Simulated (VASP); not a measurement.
# Band-edge properties of Be2Sn, part 2 of 2

Aim: the gap of Be2Sn, the masses at its band edges and their response to strain. The cell is generated by rule, not measured, and may not be a known phase.

VASP 6.6.1, plane waves and PAW; the level of theory is named at each step.

So far. Step 3 (Bands on a dense mesh): Of the bands kept, 4 cross the Fermi level on this path.

The structure was built from a prototype and need not be the compound's stable phase.

**4. Bands with spin-orbit coupling**

This step: PBEsol, spin-orbit coupling; plane waves and PAW (Sn_d, Be); invented cell (VASP 6.6.1).

Spin-orbit coupling can split and shift the band edges, more so for heavy elements, so the bands are solved again with spinors.

INCAR

```
SYSTEM = Be2Sn
PREC = Accurate
ENCUT = 400
EDIFF = 1E-06
NELM = 100
ISMEAR = 0
SIGMA = 0.02
LREAL = .FALSE.
ALGO = Normal
GGA = PS
LNONCOLLINEAR = .TRUE.
MAGMOM = 0 0 0 0 0 0 0 0 0
NBANDS = 30
GGA_COMPAT = .FALSE.
LASPH = .TRUE.
LSORBIT = .TRUE.
LORBIT = 11
LWAVE = .FALSE.
LCHARG = .FALSE.
KPAR = 4
ISIF = 2
```

POSCAR

```
Be2Sn
1.0
    0.0000000000      2.8306300000      2.8306300000
    2.8306300000      0.0000000000      2.8306300000
    2.8306300000      2.8306300000      0.0000000000
Sn Be
1 2
Direct
    0.0000000000      0.0000000000      0.0000000000
    0.2500000000      0.2500000000      0.2500000000
    0.7500000000      0.7500000000      0.7500000000
```

KPOINTS

```
Automatic mesh
0
Gamma
8 8 8
0 0 0
```

KPOINTS_OPT

```
Line mode
16
Line-mode
Reciprocal
  0.00000000   0.00000000   0.00000000 GAMMA
  0.50000000   0.00000000   0.50000000 X

  0.50000000   0.00000000   0.50000000 X
  0.50000000   0.25000000   0.75000000 W

  0.50000000   0.25000000   0.75000000 W
  0.37500000   0.37500000   0.75000000 K

  0.37500000   0.37500000   0.75000000 K
  0.00000000   0.00000000   0.00000000 GAMMA

  0.00000000   0.00000000   0.00000000 GAMMA
  0.50000000   0.50000000   0.50000000 L

  0.50000000   0.50000000   0.50000000 L
  0.62500000   0.25000000   0.62500000 U

  0.62500000   0.25000000   0.62500000 U
  0.50000000   0.25000000   0.75000000 W

  0.50000000   0.25000000   0.75000000 W
  0.50000000   0.50000000   0.50000000 L

  0.50000000   0.50000000   0.50000000 L
  0.37500000   0.37500000   0.75000000 K

  0.62500000   0.25000000   0.62500000 U
  0.50000000   0.00000000   0.50000000 X
```

Potentials, in the order of the species: Sn_d and Be (PBE family, release 64).

Command:

```
$ mpirun -np 4 vasp_ncl
```

The program printed:

```text
[... set-up lines as in an earlier step ...]
 entering main loop
       N       E                     dE             d eps       ncg     rms          rms(c)
DAV:   1     0.132396837046E+03    0.13240E+03   -0.72343E+03  1810   0.135E+03
DAV:   2     0.535347711169E+01   -0.12704E+03   -0.12189E+03  1764   0.379E+02
DAV:   3    -0.103118190873E+02   -0.15665E+02   -0.15448E+02  2114   0.121E+02
DAV:   4    -0.108628800686E+02   -0.55106E+00   -0.54959E+00  2124   0.249E+01
DAV:   5    -0.108802709763E+02   -0.17391E-01   -0.17387E-01  2460   0.429E+00    0.419E+00
DAV:   6    -0.107803476349E+02    0.99923E-01   -0.71995E-02  2422   0.448E+00    0.231E+00
DAV:   7    -0.107400121761E+02    0.40335E-01   -0.33805E-02  2454   0.272E+00    0.120E+00
DAV:   8    -0.107378506692E+02    0.21615E-02   -0.18892E-03  2026   0.375E-01    0.154E-01
DAV:   9    -0.107375781131E+02    0.27256E-03   -0.10914E-03  2352   0.469E-01    0.520E-02
DAV:  10    -0.107376342494E+02   -0.56136E-04   -0.73063E-05  2138   0.622E-02    0.526E-03
DAV:  11    -0.107376359643E+02   -0.17150E-05   -0.38954E-06  2242   0.206E-02    0.320E-03
DAV:  12    -0.107376361599E+02   -0.19557E-06   -0.78109E-07  1654   0.684E-03
   1 F= -.10737636E+02 E0= -.10737342E+02  d E =-.589230E-03  mag=    -0.0000    -0.0000     0.0000
 Start KPOINTS_OPT (optional k-point list driver)
k-point batch [1-29\160]
       N       E                     dE             ncg
DAV:   1     0.724963143651E+03   -0.10486E+05     1852
DAV:   2    -0.297163470421E+04   -0.36966E+04     1752
DAV:   3    -0.344554106930E+04   -0.47391E+03     2206
DAV:   4    -0.346271633759E+04   -0.17175E+02     2112
DAV:   5    -0.346327374638E+04   -0.55741E+00     2642
DAV:   6    -0.346328009650E+04   -0.63501E-02     2270
DAV:   7    -0.346328033590E+04   -0.23939E-03     2660
DAV:   8    -0.346328033841E+04   -0.25091E-05     1950
DAV:   9    -0.346328033853E+04   -0.12481E-06     1484
[...]
k-point batch [146-160\160]
       N       E                     dE             ncg
DAV:   1     0.755744164613E+04   -0.79642E+04      936
DAV:   2     0.559753197384E+04   -0.19599E+04      906
DAV:   3     0.535618274745E+04   -0.24135E+03     1118
DAV:   4     0.534775066215E+04   -0.84321E+01     1154
DAV:   5     0.534748249273E+04   -0.26817E+00     1386
DAV:   6     0.534748009761E+04   -0.23951E-02     1210
DAV:   7     0.534747995079E+04   -0.14682E-03     1402
DAV:   8     0.534747994972E+04   -0.10717E-05     1066
DAV:   9     0.534747994966E+04   -0.53586E-07      846
```

Wall time 42 s (4 MPI ranks of AMD EPYC 9R45, shared host); peak memory 1 GiB; 2.8 min of CPU time.

OUTCAR, selected parts (step 4):

```text
The static configuration has the point symmetry O_h .

 Found     29 irreducible k-points:

   k-points           NKPTS =     29   k-points in BZ     NKDIM =     29   number of bands    NBANDS=     30

   NELECT =      18.0000    total number of electrons

 E-fermi :   7.6418

 k-point     1 :       0.0000    0.0000    0.0000
  band No.  band energies     occupation
    ...
      8     -13.5881      1.00000
      9     -13.5881      1.00000
     10     -13.5881      1.00000
     11      -4.1855      1.00000
     12      -4.1855      1.00000
     13       8.2190      0.00000
     14       8.2190      0.00000
     15       8.3554      0.00000
     16       8.3554      0.00000
     17       8.3554      0.00000
    ...

 k-point     2 :       0.1250    0.0000    0.0000
  band No.  band energies     occupation
    ...
     14       6.0464      1.00000
     15       7.4376      1.00000
     16       7.4376      1.00000
     17       7.6293      0.81103
     18       7.6293      0.81102
     19       9.3501      0.00000
     20       9.3501      0.00000
     21       9.5631      0.00000
     22       9.5631      0.00000
     23       9.8164      0.00000
    ...

  Total        1.2472538      1.2472538      1.2472538      0.0000000      0.0000000      0.0000000
  in kB       44.0540786     44.0540786     44.0540786      0.0000000      0.0000000      0.0000000
  external PRESSURE =      44.0540786 kB  Pullay stress =       0.0000000 kB

 POSITION                                       TOTAL-FORCE (eV/Angst)
 -----------------------------------------------------------------------------------
      0.00000      0.00000      0.00000        -0.000000      0.000000     -0.000000
      1.41532      1.41532      1.41532         0.000000      0.000000      0.000000
      4.24595      4.24595      4.24595        -0.000000     -0.000000     -0.000000
 -----------------------------------------------------------------------------------
    total drift:                               -0.000000      0.000000      0.000000

  FREE ENERGIE OF THE ION-ELECTRON SYSTEM (eV)
  ---------------------------------------------------
  free  energy   TOTEN  =       -10.7376361599 eV

  energy  without entropy=      -10.7370469303  energy(sigma->0) =      -10.73734155

 Spin-Orbit-Coupling matrix elements
 Ion:    1  E_soc:     -0.1132761
 Ion:    2  E_soc:     -0.0000063
 Ion:    3  E_soc:     -0.0000063

 total charge
# of ion       s       p       d       tot
------------------------------------------
    1        1.098   1.664   9.980  12.742
    2        0.370   0.562   0.000   0.932
    3        0.370   0.562   0.000   0.932
--------------------------------------------------
tot          1.838   2.787   9.980  14.605

 magnetization (x)
# of ion       s       p       d       tot
------------------------------------------
    1        0.000  -0.000   0.000   0.000
    2       -0.000   0.000   0.000  -0.000
    3       -0.000   0.000   0.000  -0.000
--------------------------------------------------
tot         -0.000  -0.000   0.000  -0.000

 magnetization (y)
# of ion       s       p       d       tot
------------------------------------------
    1        0.000  -0.000  -0.000  -0.000
    2        0.000   0.000   0.000   0.000
    3        0.000   0.000   0.000   0.000
--------------------------------------------------
tot          0.000  -0.000  -0.000  -0.000

 magnetization (z)
# of ion       s       p       d       tot
------------------------------------------
    1        0.000  -0.000  -0.000   0.000
    2       -0.000   0.000   0.000  -0.000
    3       -0.000   0.000   0.000  -0.000
--------------------------------------------------
tot         -0.000   0.000  -0.000  -0.000

[... 7 parts as in an earlier step ...]

[... 5 further parts left out ...]
```

LASPH is switched on together with spin-orbit coupling, so the change from the scalar run holds both.

Numbers from this step:

- SCF cycles: 12
- bands: 30
- irreducible k-points: 29
- free energy (TOTEN): -10.74 eV
- energy at zero smearing: -10.74 eV
- Fermi energy: 7.642 eV
- pressure: 4.405 GPa

The spin moment in the PAW sphere vanishes on all atoms.

On-site spin-orbit energy by atom:

```csv
atom,on-site spin-orbit energy (eV)
Sn1,-0.113
Be2,0.000
Be3,0.000
```

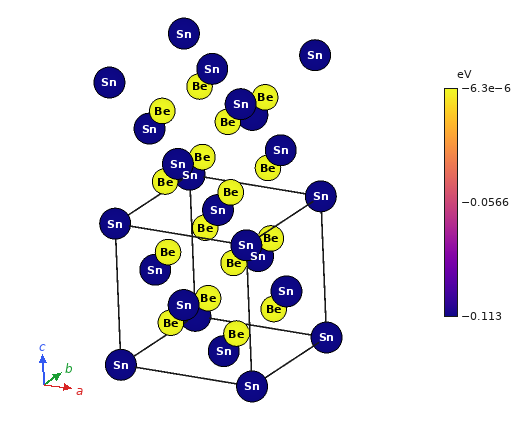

Atoms coloured by on-site spin-orbit energy. 1×1×2 conventional cells are drawn. Some periodic images of atoms are drawn too.

Electronic bands along the path, in eV, zero at the Fermi level; # counts the bands kept:

```csv
point,#3,#4,#5,#6,#7,#8,#9,#10
Γ,0.58,0.58,0.71,0.71,0.71,0.71,0.76,0.76
X,-6.49,-6.49,-3.93,-3.93,-3.73,-3.73,-0.35,-0.35
W,-5.62,-5.62,-5.44,-5.44,-4.72,-4.72,2.87,2.87
K,-6.00,-6.00,-5.54,-5.54,-3.26,-3.26,0.31,0.31
Γ,0.58,0.58,0.71,0.71,0.71,0.71,0.76,0.76
L,-7.17,-7.17,-1.54,-1.54,-1.26,-1.26,1.41,1.41
U,-6.00,-6.00,-5.54,-5.54,-3.26,-3.26,0.31,0.31
W,-5.62,-5.62,-5.44,-5.44,-4.72,-4.72,2.87,2.87
L,-7.17,-7.17,-1.54,-1.54,-1.26,-1.26,1.41,1.41
K,-6.00,-6.00,-5.54,-5.54,-3.26,-3.26,0.31,0.31
jump to U,-6.00,-6.00,-5.54,-5.54,-3.26,-3.26,0.31,0.31
X,-6.49,-6.49,-3.93,-3.93,-3.73,-3.73,-0.35,-0.35
```

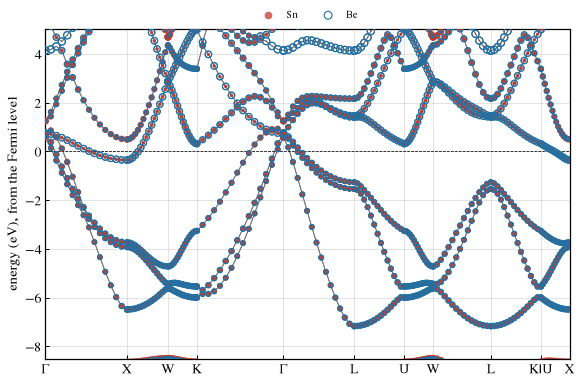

Electronic bands along the path; dots are coloured as in the legend, and their area grows with the weight.

**5. Orbitals for bands with HSE06**

This step: PBE; plane waves and PAW (Sn_d, Be); invented cell (VASP 6.6.1).

The hybrid starts from PBE orbitals, which saves many expensive cycles.

INCAR

```
SYSTEM = Be2Sn
PREC = Accurate
ENCUT = 400
EDIFF = 1E-05
NELM = 100
ISMEAR = 0
SIGMA = 0.02
LREAL = .FALSE.
ALGO = Normal
GGA = PE
NBANDS = 15
LORBIT = 11
LWAVE = .TRUE.
LCHARG = .FALSE.
KPAR = 4
```

POSCAR is that of step 4.

KPOINTS

```
Automatic mesh
0
Gamma
4 4 4
0 0 0
```

Command:

```
$ mpirun -np 4 vasp_std
```

The program printed:

```text
[banner, memory and clock lines left out]
running    4 mpi-ranks, on    1 nodes
 distrk:  each k-point on    1 cores,    4 groups
 distr:  one band on    1 cores,    1 groups

 POSCAR found type information on POSCAR SnBe
 POSCAR found :  2 types and       3 ions
 LDA part: xc-table for (Slater+PW92), standard interpolation
 POSCAR, INCAR and KPOINTS ok, starting setup
 FFT: planning ... GRIDC
 FFT: planning ... GRID_SOFT
 FFT: planning ... GRID
 WAVECAR not read
 entering main loop
       N       E                     dE             d eps       ncg     rms          rms(c)
DAV:   1     0.901261679010E+02    0.90126E+02   -0.77528E+03   240   0.129E+03
DAV:   2    -0.303887458595E+01   -0.93165E+02   -0.90361E+02   268   0.298E+02
DAV:   3    -0.948111846740E+01   -0.64422E+01   -0.64309E+01   317   0.742E+01
DAV:   4    -0.963934344751E+01   -0.15822E+00   -0.15820E+00   289   0.131E+01
DAV:   5    -0.964422693670E+01   -0.48835E-02   -0.48834E-02   298   0.217E+00    0.399E+00
DAV:   6    -0.954807736440E+01    0.96150E-01   -0.74097E-02   325   0.423E+00    0.223E+00
DAV:   7    -0.951459484174E+01    0.33483E-01   -0.44500E-02   318   0.300E+00    0.264E-01
DAV:   8    -0.951464271314E+01   -0.47871E-04   -0.50721E-03   282   0.869E-01    0.820E-02
DAV:   9    -0.951488447512E+01   -0.24176E-03   -0.33235E-04   296   0.137E-01    0.124E-02
DAV:  10    -0.951490530148E+01   -0.20826E-04   -0.30183E-05   267   0.507E-02    0.476E-03
DAV:  11    -0.951490829587E+01   -0.29944E-05   -0.49439E-06   253   0.197E-02
   1 F= -.95149083E+01 E0= -.95149083E+01  d E =-.782621E-33
 writing wavefunctions
```

The job ended after 1.6 s (4 MPI ranks; peak memory 0.48 GiB).

From OUTCAR (step 5):

```text
   k-points           NKPTS =      8   k-points in BZ     NKDIM =      8   number of bands    NBANDS=     15

   NELECT =      18.0000    total number of electrons

 E-fermi :   7.4891

 k-point     1 :       0.0000    0.0000    0.0000
  band No.  band energies     occupation
    ...
      2     -14.0593      2.00000
      3     -14.0593      2.00000
      4     -13.9508      2.00000
      5     -13.9508      2.00000
      6      -4.0689      2.00000
      7       8.4287      0.00000
      8       8.4287      0.00000
      9       8.4287      0.00000
     10       8.7954      0.00000
     11       8.7955      0.00000
    ...

  Total        1.8088550      1.8088550      1.8088550     -0.0000000     -0.0000000     -0.0000000
  in kB       63.8903145     63.8903145     63.8903145     -0.0000000     -0.0000000     -0.0000000
  external PRESSURE =      63.8903145 kB  Pullay stress =       0.0000000 kB

  FREE ENERGIE OF THE ION-ELECTRON SYSTEM (eV)
  ---------------------------------------------------
  free  energy   TOTEN  =        -9.5149082959 eV

  energy  without entropy=       -9.5149082959  energy(sigma->0) =       -9.51490830

[... 7 parts as in an earlier step ...]

[... 10 further parts left out ...]
```

The k-mesh is coarse for a metal.

This step gave:

| Item | Value |
| --- | --- |
| SCF cycles | 11 |
| bands | 15 |
| irreducible k-points | 8 |
| free energy (TOTEN) | -9.515 eV |
| Fermi energy | 7.489 eV |
| pressure | 6.389 GPa |

The run ends at a pressure of 6.39 GPa.

**6. Bands with HSE06**

This step: HSE06; plane waves and PAW (Sn_d, Be); invented cell (VASP 6.6.1).

A quarter of screened exact exchange corrects much of the semilocal gap error; its cost forces a coarser mesh.

INCAR

```
SYSTEM = Be2Sn
PREC = Accurate
ENCUT = 400
EDIFF = 1E-06
NELM = 100
ISMEAR = 0
SIGMA = 0.02
LREAL = .FALSE.
ALGO = Normal
LHFCALC = .TRUE.
AEXX = 0.25
GGA = PE
HFSCREEN = 0.2
LASPH = .TRUE.
NBANDS = 15
PRECFOCK = Fast
LORBIT = 11
LWAVE = .FALSE.
LCHARG = .FALSE.
KPAR = 4
ISIF = 2
```

POSCAR is that of step 5.

KPOINTS is that of step 5.

KPOINTS_OPT, as its differences from that of step 4:

```diff
@@ -1,3 +1,3 @@
 Line mode
-16
+8
 Line-mode
```

The run starts from files that an earlier step left in the folder.

Command:

```
$ mpirun -np 4 vasp_std
```

The program printed:

```text
[banner, memory and clock lines left out]
running    4 mpi-ranks, on    1 nodes
 distrk:  each k-point on    1 cores,    4 groups
 distr:  one band on    1 cores,    1 groups

 POSCAR found type information on POSCAR SnBe
 POSCAR found :  2 types and       3 ions
 LDA part: xc-table for (Slater+PW92), standard interpolation
 found WAVECAR, reading the header
 POSCAR, INCAR and KPOINTS ok, starting setup
 FFT: planning ... GRIDC
 FFT: planning ... GRID_SOFT
 FFT: planning ... GRID
 reading WAVECAR
 the WAVECAR file was read successfully
 initial charge from wavefunction
 entering main loop
       N       E                     dE             d eps       ncg     rms          rms(c)
DAV:   1    -0.103503090700E+02   -0.10350E+02   -0.33178E-01   289   0.594E+00    0.866E-01
DAV:   2    -0.103508395430E+02   -0.53047E-03   -0.11230E-02   381   0.118E+00    0.646E-01
DAV:   3    -0.103502398608E+02    0.59968E-03   -0.12404E-03   331   0.399E-01    0.413E-01
DAV:   4    -0.103501811038E+02    0.58757E-04   -0.26689E-04   324   0.122E-01    0.262E-01
DAV:   5    -0.103501750841E+02    0.60197E-05   -0.41538E-05   310   0.339E-02    0.163E-01
DAV:   6    -0.103501740742E+02    0.10099E-05   -0.84543E-06   303   0.226E-02    0.100E-01
DAV:   7    -0.103501752503E+02   -0.11761E-05   -0.22639E-06   317   0.124E-02    0.617E-02
DAV:   8    -0.103501760035E+02   -0.75318E-06   -0.61572E-07   218   0.672E-03
   1 F= -.10350176E+02 E0= -.10350176E+02  d E =-.284225E-36
 Start KPOINTS_OPT (optional k-point list driver)
k-point batch [1-8\80]
       N       E                     dE             ncg
DAV:   1    -0.126391169017E+03   -0.24923E+04      247
DAV:   2    -0.105205158198E+04   -0.92566E+03      247
DAV:   3    -0.112618009812E+04   -0.74129E+02      324
DAV:   4    -0.112860831025E+04   -0.24282E+01      310
DAV:   5    -0.112867955484E+04   -0.71245E-01      377
DAV:   6    -0.112868184270E+04   -0.22879E-02      348
DAV:   7    -0.112868188217E+04   -0.39467E-04      357
DAV:   8    -0.112868188258E+04   -0.40612E-06      260
[...]
k-point batch [73-80\80]
       N       E                     dE             ncg
DAV:   1    -0.303157998937E+03   -0.49909E+04      255
DAV:   2    -0.116903354138E+04   -0.86588E+03      247
DAV:   3    -0.122939127428E+04   -0.60358E+02      324
DAV:   4    -0.123089877903E+04   -0.15075E+01      296
DAV:   5    -0.123094355986E+04   -0.44781E-01      360
DAV:   6    -0.123094582188E+04   -0.22620E-02      372
DAV:   7    -0.123094585771E+04   -0.35835E-04      347
DAV:   8    -0.123094585801E+04   -0.29400E-06      260
```

Elapsed: 2.6 min, on 4 MPI ranks; peak memory 0.91 GiB; 10 min of CPU time.

OUTCAR, selected parts (step 6):

```text
   k-points           NKPTS =      8   k-points in BZ     NKDIM =     64   number of bands    NBANDS=     15

   NELECT =      18.0000    total number of electrons

  exchange ACFDT corr.  =         0.00000000  see jH, gK, PRB 81, 115126

 E-fermi :   7.5502

 k-point     1 :       0.0000    0.0000    0.0000
  band No.  band energies     occupation
    ...
      2     -16.3640      2.00000
      3     -16.3640      2.00000
      4     -16.2608      2.00000
      5     -16.2608      2.00000
      6      -5.6130      2.00000
      7       8.5871      0.00000
      8       8.5871      0.00000
      9       8.5871      0.00000
     10       8.8147      0.00000
     11       8.8147      0.00000
    ...

  Total        1.5424017      1.5424017      1.5424017     -0.0000000     -0.0000000     -0.0000000
  in kB       54.4789532     54.4789532     54.4789532     -0.0000000     -0.0000000     -0.0000000
  external PRESSURE =      54.4789532 kB  Pullay stress =       0.0000000 kB

 POSITION                                       TOTAL-FORCE (eV/Angst)
 -----------------------------------------------------------------------------------
      0.00000      0.00000      0.00000        -0.000000      0.000000     -0.000000
      1.41532      1.41532      1.41532        -0.000000     -0.000000     -0.000000
      4.24595      4.24595      4.24595         0.000000      0.000000      0.000000
 -----------------------------------------------------------------------------------
    total drift:                                0.000010      0.000022      0.000008

  FREE ENERGIE OF THE ION-ELECTRON SYSTEM (eV)
  ---------------------------------------------------
  free  energy   TOTEN  =       -10.3501760035 eV

  energy  without entropy=      -10.3501760035  energy(sigma->0) =      -10.35017600

[... 7 parts as in an earlier step ...]

[... 9 further parts left out ...]
```

The k-mesh is coarse for exact exchange; levels may shift by about 0.1 eV on a finer one.

Numbers from this step:

```yaml
scf_cycles: 8
free_energy_toten: -10.35 eV
fermi_energy: 7.550 eV
pressure: 5.448 GPa
```

The electronic bands at the labelled points (eV, zero at the Fermi level; # counts the bands kept):

```csv
point,#1,#2,#3,#4,#5,#6,#7
Γ,1.04,1.04,1.04,1.26,1.26,1.26,4.97
X,-7.28,-4.23,-4.23,-0.18,1.00,8.07,8.07
W,-6.17,-6.17,-5.17,3.47,3.47,5.17,5.37
K,-6.70,-6.15,-3.59,0.68,4.07,5.83,7.18
Γ,1.04,1.04,1.04,1.26,1.26,1.26,4.97
L,-8.00,-1.51,-1.51,1.88,1.88,2.78,4.95
U,-6.70,-6.15,-3.59,0.68,4.07,5.83,7.18
W,-6.17,-6.17,-5.17,3.47,3.47,5.17,5.37
L,-8.00,-1.51,-1.51,1.88,1.88,2.78,4.95
K,-6.70,-6.15,-3.59,0.68,4.07,5.83,7.18
jump to U,-6.70,-6.15,-3.59,0.68,4.07,5.83,7.18
X,-7.28,-4.23,-4.23,-0.18,1.00,8.07,8.07
```

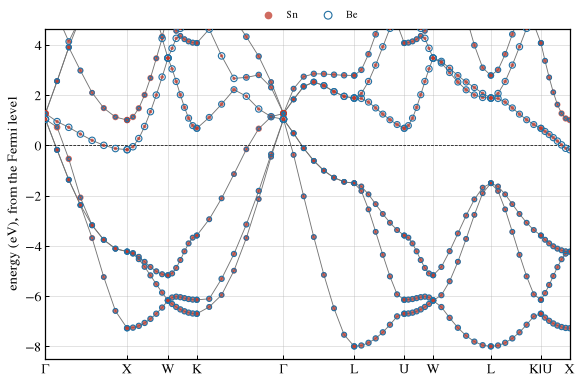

Electronic bands along the path; dots are coloured as in the legend, and their area grows with the weight.

**7. Results**

| Property | Result |
| --- | --- |
| gap, PBEsol | none |
| gap with spin-orbit coupling | none |
| gap, HSE06 without spin-orbit coupling | none |

**Reading.** At this level the bands overlap or touch. Masses were not obtained, since there is no gap at this level. The strain response was not obtained, since there is no gap at this level.

[Lines on the potential files, build, host, timing and source positions are cut from VASP's logs without a mark.]

[Logs are printed without paths, hosts, clocks, repeated set-up lines and the standing remarks that a program may print on its own settings, such as how far it seeks lower states.]

[Hosts, paths, dates, database ids (printed as entryN), source tags and the programs' standing remarks are cut or masked in the printed files.]

[In band tables of VASP the shares of atoms and orbitals are scaled to a sum of 1 inside the atoms' spheres.]
